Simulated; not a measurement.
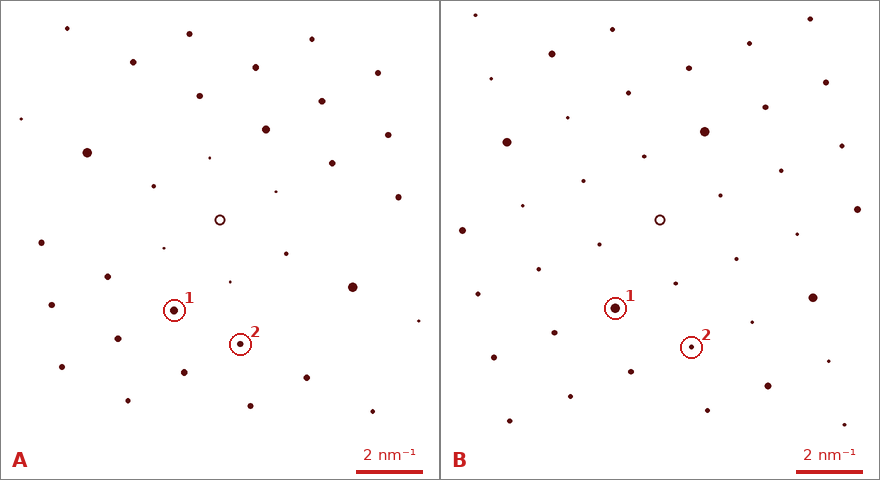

Kinematic electron diffraction patterns (120 kV, B = 0.5 Å², same scale) along [010] of the run's own cell, for the start and the end of one relaxation of Rb2NbSb2 with DFT PBE, scalar-relativistic, plane waves, PAW. k mesh 10×10×10. The start is a generated model structure, and the relaxation ends in the nearest stationary point of its symmetry, not necessarily the ground state. Spot 1 is -2 0 1 and spot 2 is -2 0 2 in both.

Start structure:

```yaml
crystal:
  lattice:
    - [-2.68135, 2.68135, 6.60511]
    - [2.68135, -2.68135, 6.60511]
    - [2.68135, 2.68135, -6.60511]
  atoms:
    - { symbol: Rb, position: [0.60958, 0.60958, 0.00000] }
    - { symbol: Rb, position: [0.39042, 0.39042, 0.00000] }
    - { symbol: Nb, position: [0.00000, 0.00000, 0.00000] }
    - { symbol: Sb, position: [0.25000, 0.75000, 0.50000] }
    - { symbol: Sb, position: [0.75000, 0.25000, 0.50000] }
```

Which pattern belongs to the start structure, and which to the relaxed one?

Answer. B is the start: its cell gives d(1) = 3.289 Å, d(2) = 2.484 Å and an angle of 40.9°. A is the relaxed structure, with d(1) = 3.208 Å (-2.4 %), d(2) = 2.587 Å (+4.1 %) and 36.3°.

Name reflections whose intensity changes strongly on relaxation.

Answer. 2 0 -2 goes from 4.6 to 18 % of the strongest spot; 3 0 -1 goes from 12 to 25 % of the strongest spot; 2 0 -1 goes from 100 to 55 % of the strongest spot.

Summarise the relaxation behind the change.

Answer. The volume changed by -4.9 % to 36.13 Å³ an atom; with the mean shift removed, the atoms moved by up to 0.39 Å relative to the cell; the space group stayed I4/mmm (No. 139); the free energy fell by 210 meV an atom. Relaxed cell: a = 6.435 Å, b = 6.435 Å, c = 6.435 Å, α = 122.53°, β = 122.53°, γ = 85.67°.

The PBE cell relaxation behind this (5 atoms in its input) took 10 min of wall time on one thread of Arm Neoverse V2, with a peak memory of 0.79 GiB. The command was `dft run input.yaml --threads 1 --pin off --max-ram 2560MiB --backend cpu --events-out ev --progress --plain --runs-dir out`. The host was shared with other jobs. The program was a development build.
